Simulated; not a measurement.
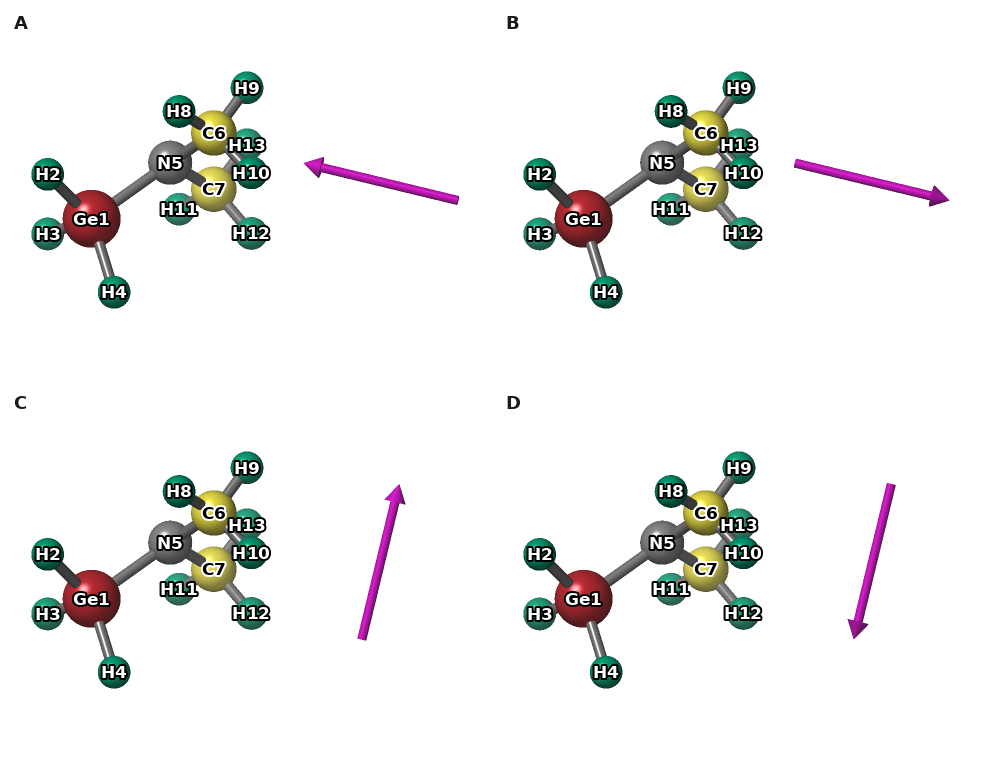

The same molecule four times, each with an arrow. Computed geometry: PBE0-D4/def2-TZVP optimisation. Properties computed with RKS PBE0-D4/def2-TZVP.

Which arrow points along the dipole moment, from the negative to the positive end?

Answer. B. The dipole moment is 0.48 D; it points from the side of H2, H3 to the side of H10, H12 (the outermost atoms at the two ends).

Time and hardware: a run of the PBE0-D4/def2-TZVP relaxation behind this (13 atoms in its input) took 8.5 s of wall time on 8 threads of Arm Neoverse V2. The host was shared with other jobs. The program was a development build.
